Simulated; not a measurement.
C$_{2}$H$_{10}$OSi$_{2}$: several calculations on one system

## 1. Relaxation

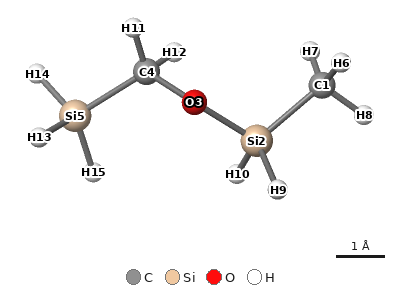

C₂H₁₀OSi₂, before the relaxation. A ball-and-stick model, seen face on.

The run was meant to prepare an end point of a later path (torsion) calculation, from a guessed geometry; whether the relaxed structure still is that end point isn't judged here.

Level of theory: RKS PBE0-D4/6-31G.

The input:
```yaml
crystal:
  periodic: [false, false, false]
  atoms:
    - { symbol: C, position_ang: [-2.1548, 0.5775, 1.3] }
    - { symbol: Si, position_ang: [-0.7085, 1.2173, 0.3876] }
    - { symbol: O, position_ang: [0.6269, 0.3261, 0.72] }
    - { symbol: C, position_ang: [0.9707, -0.9073, 0.0472] }
    - { symbol: Si, position_ang: [1.9894, -0.9077, -1.5013] }
    - { symbol: H, position_ang: [-2.0595, 0.6878, 2.3705] }
    - { symbol: H, position_ang: [-2.4052, -0.4137, 1.0332] }
    - { symbol: H, position_ang: [-3.0414, 1.2456, 1.0335] }
    - { symbol: H, position_ang: [-0.4332, 2.6519, 0.7803] }
    - { symbol: H, position_ang: [-0.9423, 1.1496, -1.0495] }
    - { symbol: H, position_ang: [1.3894, -1.5628, 0.8024] }
    - { symbol: H, position_ang: [-0.0321, -1.4141, -0.1642] }
    - { symbol: H, position_ang: [3.2832, -0.3167, -1.1967] }
    - { symbol: H, position_ang: [2.1354, -2.2758, -1.9737] }
    - { symbol: H, position_ang: [1.3603, -0.1084, -2.56] }
basis:
  gaussian: { orbitals: "6-31G" }
hamiltonian:
  xc: pbe0
  dispersion: d4
relax:
  f_tol: 0.015
  max_steps: 40
```

Run as
```bash
dft run input.yaml --threads 1 --pin off --max-ram 2048MiB --backend cpu --events-out ev --progress --plain --runs-dir out
```

Question: Where does the relaxation end?

Answer: The energy falls by 13.5 kcal/mol in 10 geometry steps. Largest force component: 3.2 eV/Å at the start, 0.0045 eV/Å at the end. The forces were under the threshold at step 6 (counted from 0), but the run went on from there. The largest move after the best rigid fit is that of H10, 0.27 Å. Largest moves by element: H 0.27 Å, O 0.19 Å, Si 0.12 Å, C 0.11 Å. Near-neighbour distances that change, for instance: Si2–O3 1.640 → 1.738 Å, C4–Si5 1.854 → 1.929 Å, C1–Si2 1.826 → 1.899 Å, Si2–H10 1.458 → 1.512 Å. Among the angles between lasting bonds that change: O3–C4–Si5 121.3° → 108.8°, O3–C4–H12 104.8° → 112.6°, H11–C4–H12 101.5° → 107.1°.

The structure at the end:

```xyz
15

C    -2.1925    0.5757    1.2718
Si   -0.7195    1.3209    0.3324
O     0.7335    0.3995    0.5806
C     0.9113   -0.9616    0.1211
Si    1.9825   -0.9430   -1.4831
H    -1.9917    0.5517    2.3468
H    -2.4057   -0.4451    0.9385
H    -3.0889    1.1817    1.0990
H    -0.3782    2.6873    0.8407
H    -1.0516    1.3754   -1.1418
H     1.4333   -1.5090    0.9126
H    -0.0446   -1.4779   -0.0541
H     3.3343   -0.3650   -1.1826
H     2.1532   -2.3406   -2.0262
H     1.3029   -0.1005   -2.5265
```

The end point in the same view:

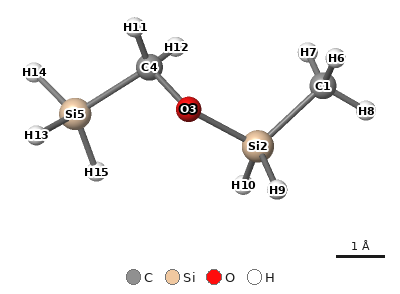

Limits of the set-up: the basis has no polarisation functions, which atoms past neon need.

## 2. Relaxation

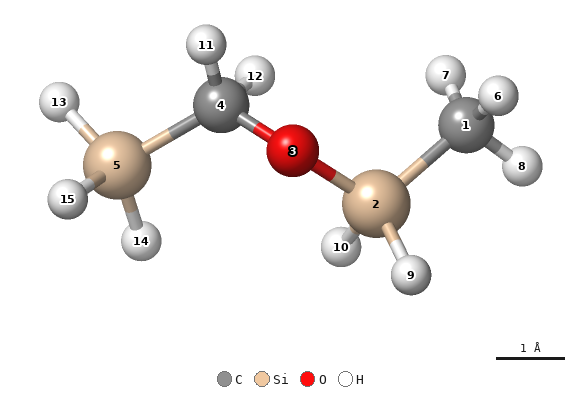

This is the input geometry for a relaxation of C₂H₁₀OSi₂. Style: ball-and-stick. Shown face on.

The run was meant to prepare an end point of a later path (torsion) calculation, from a guessed geometry; whether the relaxed structure still is that end point isn't judged here.

These are results of RKS PBE0-D4/6-31G, not measurements.

Input file:
```yaml
crystal:
  periodic: [false, false, false]
  atoms:
    - { symbol: C, position_ang: [-2.1548, 0.5775, 1.3] }
    - { symbol: Si, position_ang: [-0.7085, 1.2173, 0.3876] }
    - { symbol: O, position_ang: [0.6269, 0.3261, 0.72] }
    - { symbol: C, position_ang: [0.9707, -0.9073, 0.0472] }
    - { symbol: Si, position_ang: [1.9894, -0.9077, -1.5013] }
    - { symbol: H, position_ang: [-2.0595, 0.6878, 2.3705] }
    - { symbol: H, position_ang: [-2.4052, -0.4137, 1.0332] }
    - { symbol: H, position_ang: [-3.0414, 1.2456, 1.0335] }
    - { symbol: H, position_ang: [-0.4332, 2.6519, 0.7803] }
    - { symbol: H, position_ang: [-0.9423, 1.1496, -1.0495] }
    - { symbol: H, position_ang: [1.3894, -1.5628, 0.8024] }
    - { symbol: H, position_ang: [-0.0321, -1.4141, -0.1642] }
    - { symbol: H, position_ang: [2.14635, -2.2844, -1.94409] }
    - { symbol: H, position_ang: [1.31841, -0.10459, -2.51173] }
    - { symbol: H, position_ang: [3.32642, -0.34846, -1.2665] }
basis:
  gaussian: { orbitals: "6-31G" }
hamiltonian:
  xc: pbe0
  dispersion: d4
relax:
  f_tol: 0.015
  max_steps: 40
```

Run as
```bash
dft run input.yaml --threads 1 --pin off --max-ram 2048MiB --backend cpu --events-out ev --progress --plain --runs-dir out
```

Where does the relaxation end?

Answer. The largest move after the best rigid fit is that of H10, 0.26 Å. Largest moves by element: H 0.26 Å, O 0.19 Å, Si 0.12 Å, C 0.11 Å. Among the contacts that change: Si2–O3 1.640 → 1.738 Å, C4–Si5 1.854 → 1.929 Å, C1–Si2 1.826 → 1.899 Å, Si2–H10 1.458 → 1.512 Å. Bond angles that change, for instance: O3–C4–Si5 121.3° → 108.8°, O3–C4–H12 104.8° → 112.6°, H11–C4–H12 101.5° → 107.1°. Over 9 geometry steps the energy falls by 13.4 kcal/mol. The largest force component goes from 3.2 to 0.0079 eV/Å. Cost: 2 min on 1 thread of Intel(R) Xeon(R) Processor @ 2.50GHz (Skylake/Cascade Lake), on a shared host, peak memory 0.19 GiB.

Final geometry:

```xyz
15

C    -2.1879    0.5767    1.2753
Si   -0.7161    1.3185    0.3311
O     0.7370    0.3975    0.5809
C     0.9127   -0.9649    0.1234
Si    1.9776   -0.9482   -1.4848
H    -1.9895    0.5634    2.3510
H    -2.3949   -0.4483    0.9507
H    -3.0874    1.1762    1.0948
H    -0.3738    2.6870    0.8335
H    -1.0508    1.3684   -1.1428
H     1.4375   -1.5107    0.9142
H    -0.0442   -1.4812   -0.0465
H     2.1457   -2.3460   -2.0283
H     1.2935   -0.1048   -2.5246
H     3.3311   -0.3710   -1.1906
```

After the run, drawn alike:

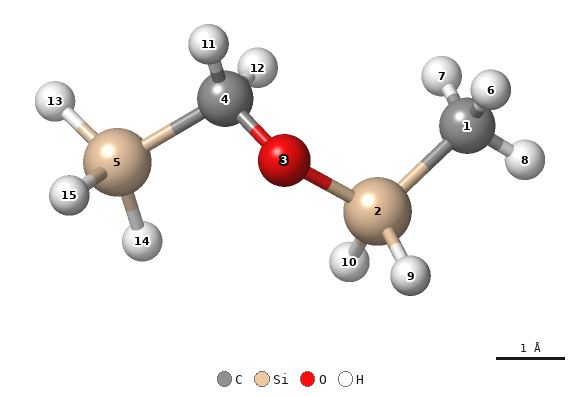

Limits of the set-up: the basis has no polarisation functions, which atoms past neon need.

## 3. Path

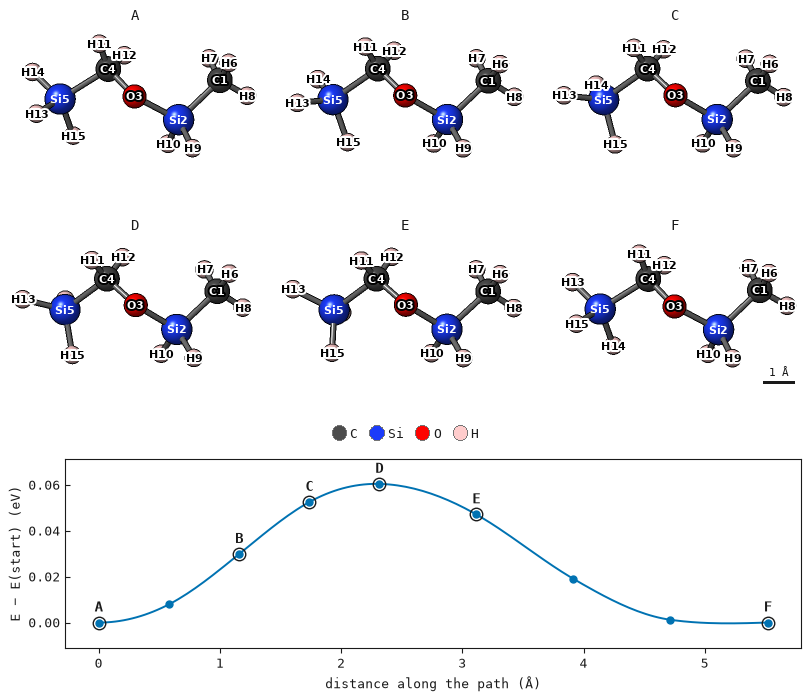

A nudged-elastic-band calculation for C$_{2}$H$_{10}$OSi$_{2}$. Images are numbered from 0 (start) to 8 (end). Frames A to F are images 0, 2, 3, 4, 5, 8. The picture is a ball-and-stick view, seen face on.

Theory: RKS PBE0-D4/6-31G.

Input
```yaml
crystal:
  periodic: [false, false, false]
  atoms:
    - { symbol: C, position_ang: [-2.19228, 0.57584, 1.272208] }
    - { symbol: Si, position_ang: [-0.719603, 1.320866, 0.332058] }
    - { symbol: O, position_ang: [0.733583, 0.399845, 0.580258] }
    - { symbol: C, position_ang: [0.911458, -0.961436, 0.121254] }
    - { symbol: Si, position_ang: [1.982219, -0.943232, -1.483324] }
    - { symbol: H, position_ang: [-1.991143, 0.55223, 2.347166] }
    - { symbol: H, position_ang: [-2.405393, -0.445121, 0.939332] }
    - { symbol: H, position_ang: [-3.088803, 1.181597, 1.099357] }
    - { symbol: H, position_ang: [-0.378377, 2.687527, 0.83985] }
    - { symbol: H, position_ang: [-1.052082, 1.374862, -1.142066] }
    - { symbol: H, position_ang: [1.433806, -1.508496, 0.912734] }
    - { symbol: H, position_ang: [-0.044391, -1.477945, -0.053509] }
    - { symbol: H, position_ang: [3.334039, -0.364969, -1.183319] }
    - { symbol: H, position_ang: [2.153013, -2.340987, -2.025913] }
    - { symbol: H, position_ang: [1.302255, -0.101281, -2.526788] }
basis:
  gaussian: { orbitals: "6-31G" }
hamiltonian:
  xc: pbe0
  dispersion: d4
neb:
  order_check: false
  images: 7
  f_tol: 0.05
  max_iterations: 22
  initial_path: idpp
  final_atoms:
    - { symbol: C, position_ang: [-2.18724943, 0.4904557, 1.31418454] }
    - { symbol: Si, position_ang: [-0.88182623, 1.25077043, 0.16276619] }
    - { symbol: O, position_ang: [0.69758341, 0.58592044, 0.45523109] }
    - { symbol: C, position_ang: [1.04373186, -0.79873025, 0.21130552] }
    - { symbol: Si, position_ang: [2.01876605, -0.91253356, -1.44915532] }
    - { symbol: H, position_ang: [-1.93878249, 0.68520275, 2.36158916] }
    - { symbol: H, position_ang: [-2.26128354, -0.59290018, 1.17362522] }
    - { symbol: H, position_ang: [-3.17028256, 0.92628682, 1.10303682] }
    - { symbol: H, position_ang: [-0.71453671, 2.71751471, 0.41380679] }
    - { symbol: H, position_ang: [-1.28894175, 1.00651499, -1.27299196] }
    - { symbol: H, position_ang: [1.67732427, -1.12889575, 1.04083572] }
    - { symbol: H, position_ang: [0.16308891, -1.45848648, 0.1936817] }
    - { symbol: H, position_ang: [2.35832473, -2.34718715, -1.77148707] }
    - { symbol: H, position_ang: [1.17369571, -0.35483176, -2.5604958] }
    - { symbol: H, position_ang: [3.28868876, -0.11980071, -1.3466346] }
```

Command:
```bash
dft run input.yaml --threads 1 --pin off --max-ram 2048MiB --backend cpu --events-out ev --progress --plain --runs-dir out
```

Question: Describe the mechanism and the energy profile.

Answer: The barrier is about 0.060 eV in both directions, with image 4 at the top; the ends have the same energy. The motion is a rotation about the C4–Si5 bond by about 120°. No bond forms or breaks between the ends. Among the angles between lasting bonds that change up to the highest image: O3–C4–Si5 108.8° → 112.5°. The band is converged. At the top, the vibrational analysis gives one imaginary mode (119i cm⁻¹), as a transition state must have.

Limits of the set-up: the basis has no polarisation functions, which atoms past neon need.

Cost: 15 min on 1 thread of Intel(R) Xeon(R) Processor @ 2.50GHz (Skylake/Cascade Lake), on a shared host, peak memory 0.19 GiB.
